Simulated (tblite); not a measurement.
## Run report: C4H9BF2O2, frequency calculation

System: C4H9BF2O2.
Method: GFN2-xTB harmonic vibrations, gas phase (tblite 0.8.0).

It belongs to a series of runs on one base structure; here: O inserted into a C-C bond.

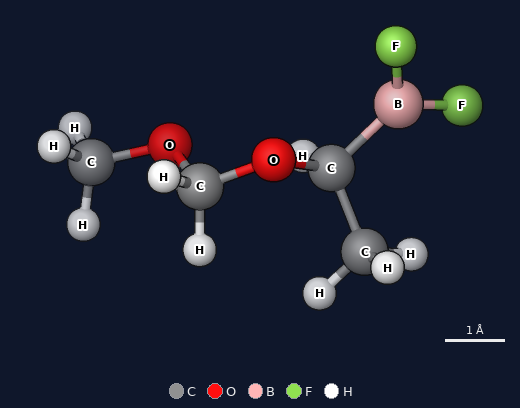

Figure 1. The structure as given in the input (ball-and-stick view, seen on its broad side).

## Input
```
{"job": {"kind": "ir", "xc": "GFN2-xTB", "basis": "xTB"}, "charge": 0, "multiplicity": 1}
C      2.966999     0.128538    -0.029587
O      1.600637     0.425352     0.095162
C      0.896531     0.294834    -1.115877
O     -0.393267     0.769761    -0.983201
C     -1.198861     0.086987    -0.012165
C     -1.773482    -1.228428    -0.572268
B     -2.342108     1.064452     0.523722
F     -3.292663     0.615694     1.320760
F     -2.427487     2.341987     0.254927
H      3.459621     0.814260    -0.728850
H      3.398399     0.244442     0.961952
H      3.118866    -0.900598    -0.378597
H      1.358942     0.912530    -1.901413
H      0.923206    -0.767482    -1.439519
H     -0.555319    -0.162788     0.846605
H     -2.329761    -1.026788    -1.483909
H     -0.978549    -1.935210    -0.795585
H     -2.440461    -1.671224     0.161427
```

The first line tells a small driver script what to run in tblite; the rest is the geometry in Å.

Machine: 1 CPU thread, shared host.

Launch command:
```bash
OMP_NUM_THREADS=1 python <driver script> task.json out
```

## Log
```
mode    cm-1     km/mol
  1      26.9      0.23
  2      32.1      0.22
  3      60.1      4.80
  4      93.2      5.34
  5     129.0      1.33
  6     170.5      2.29
  7     209.5      0.73
  8     234.5      7.29
  9     279.2      3.69
 10     300.1      3.65
 11     367.4     17.14
 12     395.7      4.24
 13     468.9     28.55
 14     537.5     43.54
 15     589.4     19.61
 16     735.3     20.02
 17     900.2      5.29
 18     978.7     76.49
 19     999.3      4.57
 20    1044.7     13.32
 21    1078.7     24.59
 22    1100.7    170.60
 23    1105.5     94.51
 24    1116.3    100.62
 25    1138.3     20.07
 26    1169.5     47.18
 27    1212.8     70.16
 28    1244.1     49.31
 29    1256.6     97.96
 30    1291.7    119.12
 31    1314.2    392.55
 32    1347.7     25.12
 33    1389.2      5.71
 34    1404.4      0.01
 35    1465.1      7.44
 36    1471.0      3.08
 37    1484.7      9.41
 38    1487.6      1.10
 39    1491.1      5.27
 40    2741.8     95.59
 41    2855.9     15.93
 42    2874.9     51.11
 43    2898.6     51.65
 44    2923.2     52.41
 45    3034.1     12.24
 46    3038.4     25.45
 47    3049.7     15.61
 48    3055.9     15.34
```

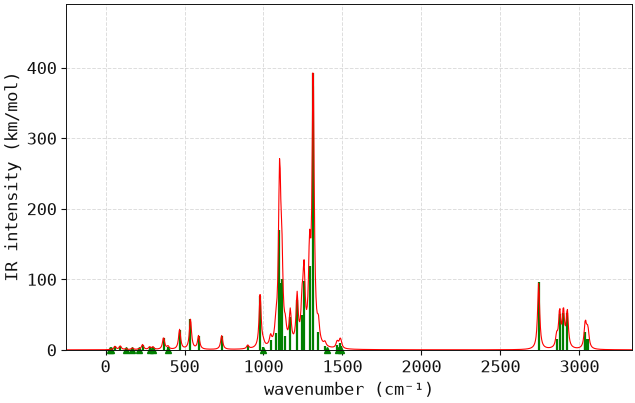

Figure 2. Harmonic infrared spectrum, unscaled: sticks (degenerate modes added up, dark ones marked on the axis) with a Lorentzian envelope of 16 cm⁻¹ full width, scaled to the tallest stick. 48 modes from 27 to 3056 cm⁻¹, none imaginary. The strongest line is at 1314 cm⁻¹ (393 km/mol).

## Key numbers

| quantity | value |
| --- | --- |
| outcome | converged |
| total energy | −872.4660 eV |
| zero-point energy | 85.1940 kcal/mol |
| wall time | 0.94 s |
| peak memory | 0.18 GiB |

Hardware used: one thread of Intel Xeon at 2.7 GHz. The machine was shared with other jobs.
